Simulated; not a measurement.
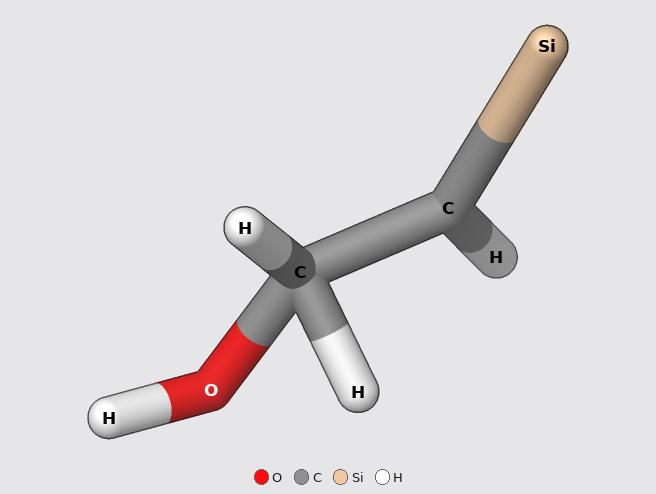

Starting geometry of the run.

The calculation was set up as follows.

```yaml
crystal:
  periodic: [false, false, false]
  atoms:
    - {symbol: O, position_ang: [-1.141417, 0.809229, 1.305200]}
    - {symbol: C, position_ang: [-0.668244, 0.294100, 0.165811]}
    - {symbol: C, position_ang: [0.576874, -0.200971, 0.035192]}
    - {symbol: Si, position_ang: [0.996674, -0.855379, -1.636101]}
    - {symbol: H, position_ang: [-2.048526, 1.106092, 1.187404]}
    - {symbol: H, position_ang: [-1.360169, 0.294259, -0.678075]}
    - {symbol: H, position_ang: [1.219692, -0.173389, 0.911774]}
    - {symbol: H, position_ang: [-0.180743, 1.150754, 0.555793]}
basis:
  gaussian: {orbitals: def2-SVP}
hamiltonian: {xc: pbe, dispersion: d4}
relax: {f_tol: 0.03, max_steps: 250}
```

It was started with:

```sh
dft run in.yaml --threads 2 --pin off --events-out ev --progress --plain --max-ram 4352MiB
```

Result (its end):

```
mean field -12046.26514500 eV, -442.6920788270 hartree, gradient 2.1e-5 eV, S^2 0.000000; 1 other end points of the search recorded, 0 dependent functions left out
the calculation of the forces begins
reference -12046.26517501 eV, -442.6920799297 hartree; 19, 19 occupied and 61, 61 virtual orbitals, 887 factors
Total energy: -12046.41567042 eV, -442.6976105343 hartree
Atom 0 at    -1.289083     0.297110     1.358227 Å, force     0.004446    -0.005122    -0.001933 eV/Å
Atom 1 at    -0.660354     0.661931     0.135984 Å, force    -0.006811     0.000145    -0.000348 eV/Å
Atom 2 at     0.499012    -0.247045    -0.126991 Å, force    -0.009593    -0.000851     0.011867 eV/Å
Atom 3 at     1.290462    -1.246278    -1.285796 Å, force     0.006161    -0.003738    -0.003535 eV/Å
Atom 4 at    -1.965016     0.974657     1.543069 Å, force     0.001150     0.000464    -0.000865 eV/Å
Atom 5 at    -1.368840     0.621113    -0.729104 Å, force     0.002076     0.001378     0.000981 eV/Å
Atom 6 at     1.169137    -0.353434     0.773104 Å, force    -0.000174     0.001652    -0.004928 eV/Å
Atom 7 at    -0.281177     1.716641     0.178505 Å, force     0.002744     0.006071    -0.001240 eV/Å
Dipole moment:    -0.143950     0.307592    -0.088463 e Å
```

Timing: the calculation behind this (8 atoms in its input) needed 24 s of wall time on 2 threads of Arm Neoverse V1. The host was shared with other jobs. The program was a development build.
